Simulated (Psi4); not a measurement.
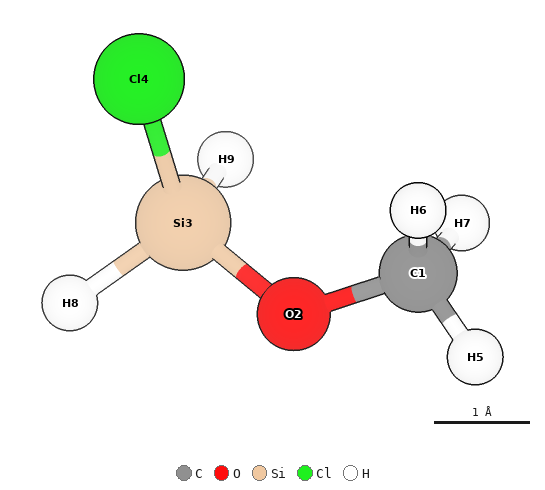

*The structure as given in the input (ball-and-stick view, seen at a tilt; atoms are numbered from 1 in the order of the input).*

## Single-point calculation of CH5ClOSi

System: CH5ClOSi.
Method: wB97X-D/cc-pVDZ, RKS (Psi4 1.11).

The geometry comes from this level: PBE0-D4/def2-TZVP.

## Input (input.in)
```
memory 1600 MB

molecule {
  0 1
  C     -0.841000     0.987400     0.447000
  O      0.418200     0.685500    -0.117200
  Si     0.891200    -0.804900    -0.562600
  Cl     0.958100    -2.072600     1.056300
  H     -0.939900     2.072400     0.489700
  H     -0.920800     0.584000     1.460600
  H     -1.659100     0.583600    -0.159700
  H      2.251500    -0.671700    -1.115300
  H     -0.069600    -1.410100    -1.515800
  symmetry c1
}

set basis cc-pVDZ
set scf_type df
set soscf true

e, wfn = energy('wb97x-d', return_wfn=True)
print_variables()
```

Command:
```bash
psi4 -n 1 input.in input.out
```

## Log
```
Psi4 1.11 release

   => Loading Basis Set <=

    Name: CC-PVDZ
    Role: ORBITAL
    Keyword: BASIS

   => WB97X-D: Empirical Dispersion <=

    Chai and Head-Gordon Dispersion Correction

        s6 =       1.000000

         ---------------------------------------------------------
                                   SCF
                              RKS Reference
                        1 Threads,   1525 MiB Core
         ---------------------------------------------------------

  ==> Geometry <==

    Molecular point group: c1
    Full point group: C1

    Geometry (in Angstrom), charge = 0, multiplicity = 1:

       Center              X                  Y                   Z               Mass
    ------------   -----------------  -----------------  -----------------  -----------------
         C           -1.400340488724     1.727289864914     0.198613416907    12.000000000000
         O           -0.141140488724     1.425389864914    -0.365586583093    15.994914619570
         SI           0.331859511276    -0.065010135086    -0.810986583093    27.976926534650
         CL           0.398759511276    -1.332710135086     0.807913416907    34.968852682000
         H           -1.499240488724     2.812289864914     0.241313416907     1.007825032230
         H           -1.480140488724     1.323889864914     1.212213416907     1.007825032230
         H           -2.218440488724     1.323489864914    -0.408086583093     1.007825032230
         H            1.692159511276     0.068189864914    -1.363686583093     1.007825032230
         H           -0.628940488724    -0.670210135086    -1.764186583093     1.007825032230

  Running in c1 symmetry.

  Rotational constants: A =      0.28873  B =      0.08966  C =      0.07326 [cm^-1]
  Rotational constants: A =   8655.89163  B =   2687.88837  C =   2196.38674 [MHz]
  Nuclear repulsion =  223.094827653796273

  Charge       = 0
  Multiplicity = 1
  Electrons    = 50
  Nalpha       = 25
  Nbeta        = 25

  ==> Algorithm <==

  SCF Algorithm Type is DF.
  DIIS enabled.
  MOM disabled.
  Fractional occupation disabled.
  Guess Type is SAD.
  Energy threshold   = 1.00e-06
  Density threshold  = 1.00e-06
  Integral threshold = 1.00e-12

  ==> Primary Basis <==

  Basis Set: CC-PVDZ
    Blend: CC-PVDZ
    Number of shells: 43
    Number of basis functions: 89
    Number of Cartesian functions: 93
    Spherical Harmonics?: true
    Max angular momentum: 2

  ==> DFT Potential <==

   => LibXC <=

    Version 7.1.2

   => Composite Functional: WB97X-D <=

    wB97X-D Hyb-GGA Exchange-Correlation Functional

    Deriv               =              1
    GGA                 =           TRUE
    Meta                =          FALSE

    Exchange Hybrid     =           TRUE
    MP2 Hybrid          =          FALSE

   => Exchange-Correlation Functionals <=

    1.0000   wB97X-D range-separated functional

   => Exact (HF) Exchange <=

    0.7780            HF,LR [omega = 0.2000]
    0.2220               HF

   => LibXC Density Thresholds  <==

    XC_HYB_GGA_XC_WB97X_D:  1.00E-14

   => Molecular Quadrature <=

    Radial Scheme          =       TREUTLER
    Pruning Scheme         =           NONE
    Nuclear Scheme         =       TREUTLER

    Blocking Scheme        =         OCTREE
    BS radius alpha        =              1
    Pruning alpha          =              1
    Radial Points          =             75
    Spherical Points       =            302
    Total Points           =         193207
    Total Blocks           =           1494
    Max Points             =            256
    Max Functions          =             89
    Weights Tolerance      =       1.00E-15

   => Loading Basis Set <=

    Name: (CC-PVDZ AUX)
    Role: JKFIT
    Keyword: DF_BASIS_SCF

  ==> Integral Setup <==

  DFHelper Memory: AOs need 0.088 GiB; user supplied 0.689 GiB.
  SCF_SUBTYPE=INCORE selected. In-core MEM_DF algorithm will be used.
  Using in-core AOs.

  ==> MemDFJK: Density-Fitted J/K Matrices <==

    J tasked:                   Yes
    K tasked:                   Yes
    wK tasked:                  Yes
    Omega:                2.000E-01
    Memory [MiB]:               705
    Algorithm:                 Core
    Schwarz Cutoff:           1E-12
    Mask sparsity (%):       0.0757
    Fitting Condition:        1E-10

   => Auxiliary Basis Set <=

  Basis Set: (CC-PVDZ AUX)
    Blend: CC-PVDZ-JKFIT
    Number of shells: 165
    Number of basis functions: 479
    Number of Cartesian functions: 547
    Spherical Harmonics?: true
    Max angular momentum: 3

  Cached 100.0% of DFT collocation blocks in 0.429 [GiB].

  Minimum eigenvalue in the overlap matrix is 1.1663453191E-02.
  Reciprocal condition number of the overlap matrix is 2.3601121886E-03.
    Using symmetric orthogonalization.

  ==> Pre-Iterations <==

  SCF Guess: Superposition of Atomic Densities via on-the-fly atomic UHF (no occupation information).

   -------------------------
    Irrep   Nso     Nmo
   -------------------------
     A         89      89
   -------------------------
    Total      89      89
   -------------------------

  ==> Iterations <==

                           Total Energy        Delta E     RMS |[F,P]|

   @DF-RKS iter SAD:  -865.52557919337278   -8.65526e+02   0.00000e+00
   @DF-RKS iter   1:  -865.94455147441329   -4.18972e-01   5.75375e-03 DIIS/ADIIS
   @DF-RKS iter   2:  -865.93990745059921    4.64402e-03   6.35050e-03 DIIS/ADIIS
   @DF-RKS iter   3:  -866.06059301911716   -1.20686e-01   7.42893e-04 SOKS, nmicro=5
   @DF-RKS iter   4:  -866.06250688208843   -1.91386e-03   6.93021e-06 SOKS, nmicro=5
   @DF-RKS iter   5:  -866.06250718820684   -3.06118e-07   1.64526e-07 SOKS, nmicro=conv
  Energy and wave function converged.

  ==> Post-Iterations <==

   Electrons on quadrature grid:
      Ntotal   =   50.0000111359 ; deviation = 1.114e-05

    Orbital Energies [Eh]
    ---------------------

    Doubly Occupied:

       1A   -101.702802     2A    -66.347331     3A    -19.276507
       4A    -10.355546     5A     -9.577110     6A     -7.321642
       7A     -7.315920     8A     -7.315540     9A     -5.455131
      10A     -3.801735    11A     -3.799462    12A     -3.797300
      13A     -1.135597    14A     -0.924016    15A     -0.799344
      16A     -0.644676    17A     -0.555666    18A     -0.553489
      19A     -0.548716    20A     -0.471734    21A     -0.465088
      22A     -0.421788    23A     -0.405361    24A     -0.390869
      25A     -0.382698

    Virtual:

      26A      0.101688    27A      0.110155    28A      0.145231
      29A      0.159084    30A      0.177496    31A      0.208364
      32A      0.219231    33A      0.248559    34A      0.336111
      35A      0.347470    36A      0.371043    37A      0.411386
      38A      0.429007    39A      0.462181    40A      0.493642
      41A      0.504527    42A      0.545109    43A      0.574749
      44A      0.603968    45A      0.656175    46A      0.677543
      47A      0.692238    48A      0.716620    49A      0.723649
      50A      0.757986    51A      0.796031    52A      0.816257
      53A      0.824373    54A      0.894917    55A      0.914624
      56A      0.941061    57A      0.955453    58A      0.958149
      59A      1.031610    60A      1.057099    61A      1.155060
      62A      1.239425    63A      1.281335    64A      1.333689
      65A      1.436976    66A      1.479260    67A      1.489020
      68A      1.554080    69A      1.611908    70A      1.675344
      71A      1.693565    72A      1.711727    73A      1.745991
      74A      1.762609    75A      1.820477    76A      1.924306
      77A      1.971976    78A      2.072794    79A      2.138321
      80A      2.150145    81A      2.218378    82A      2.476580
      83A      2.483998    84A      2.521261    85A      2.817165
      86A      2.915979    87A      3.052987    88A      3.210040
      89A      3.249101

    Final Occupation by Irrep:
              A
    DOCC [    25 ]
    NA   [    25 ]
    NB   [    25 ]

  @DF-RKS Final Energy:  -866.06250718820684

   => Energetics <=

    Nuclear Repulsion Energy =            223.0948276537962727
    One-Electron Energy =               -1638.6829905447668807
    Two-Electron Energy =                 596.3625890269902357
    DFT Exchange-Correlation Energy =     -46.8340155683974402
    Empirical Dispersion Energy =          -0.0029177558290233
    VV10 Nonlocal Energy =                  0.0000000000000000
    Total Energy =                       -866.0625071882068369

Computation Completed

Properties will be evaluated at   0.000000,   0.000000,   0.000000 [a0]

Properties computed using the SCF density matrix

 Multipole Moments:

 ------------------------------------------------------------------------------------
     Multipole            Electronic (a.u.)      Nuclear  (a.u.)        Total (a.u.)
 ------------------------------------------------------------------------------------

 L = 1.  Multiply by 2.5417464519 to convert [e a0] to [Debye]
 Dipole X            :          3.7435327           -4.2345445           -0.4910118
 Dipole Y            :         -5.4335368            5.7793366            0.3457998
 Dipole Z            :          2.4464855           -2.7112452           -0.2647597
 Magnitude           :                                                    0.6563290

 ------------------------------------------------------------------------------------

	total time  =         20 seconds =       0.33 minutes

  Variable Map:
  ----------------------------------------------------------------------------
  "CURRENT ENERGY"                       =>    -866.062507188207
  "CURRENT REFERENCE ENERGY"             =>    -866.062507188207
  "DD SOLVATION ENERGY"                  =>       0.000000000000
  "DFT FUNCTIONAL TOTAL ENERGY"          =>    -866.059589432378
  "DFT TOTAL ENERGY"                     =>    -866.062507188207
  "DFT VV10 ENERGY"                      =>       0.000000000000
  "DFT XC ENERGY"                        =>     -46.834015568397
  "DISPERSION CORRECTION ENERGY"         =>      -0.002917755829
  "GRID ELECTRONS ALPHA"                 =>      25.000005567942
  "GRID ELECTRONS BETA"                  =>      25.000005567942
  "GRID ELECTRONS TOTAL"                 =>      50.000011135884
  "NUCLEAR REPULSION ENERGY"             =>     223.094827653796
  "ONE-ELECTRON ENERGY"                  =>   -1638.682990544767
  "PCM POLARIZATION ENERGY"              =>       0.000000000000
  "PE ENERGY"                            =>       0.000000000000
  "SCF ITERATION ENERGY"                 =>    -866.062507188207
  "SCF ITERATIONS"                       =>       5.000000000000
  "SCF TOTAL ENERGY"                     =>    -866.062507188207
  "TWO-ELECTRON ENERGY"                  =>     596.362589026990
  "WB97X-D DISPERSION CORRECTION ENERGY" =>      -0.002917755829
  "XC GRID RADIAL POINTS"                =>      75.000000000000
  "XC GRID SPHERICAL POINTS"             =>     302.000000000000
  "XC GRID TOTAL POINTS"                 =>  193207.000000000000

  Array Variable Map:
  ----------------------------------------------------------------------------
  "CURRENT DIPOLE"                       =>      -0.491011796057 ... -0.264759677625 1 by 3
  "SCF DIPOLE"                           =>      -0.491011796057 ... -0.264759677625 1 by 3
  "SCF TOTAL ENERGIES"                   =>    -865.525579193373 ... -866.062507188207 1 by 6

    Psi4 run time: 0:00:20.52
```

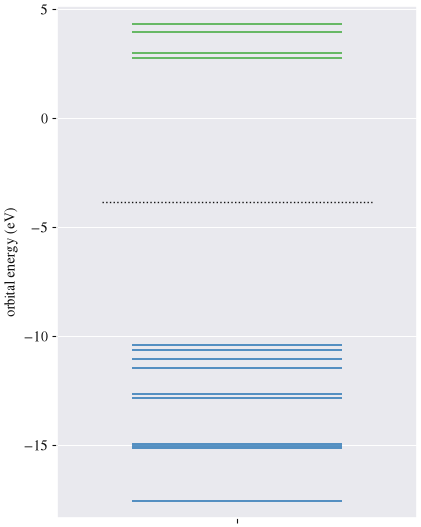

*Orbital energies near the frontier; the dotted line parts filled from empty levels, and levels within 0.02 eV of each other stand side by side.*

Highest filled −10.41 eV, lowest empty 2.77 eV, 13.18 eV apart.

## Summary

| quantity | value |
| --- | --- |
| outcome | converged |
| total energy | −866.062507 hartree |
| dispersion energy | −0.002918 hartree |
| basis functions | 89 |
| HOMO | −10.41 eV |
| LUMO | 2.77 eV |
| dipole moment | 1.67 D |
| hardware | 1 thread of Intel Xeon @ 2.50GHz (Skylake/Cascade Lake), 16 GiB of memory available, shared host |
| wall time | 22 s |
| peak memory | 0.77 GiB |
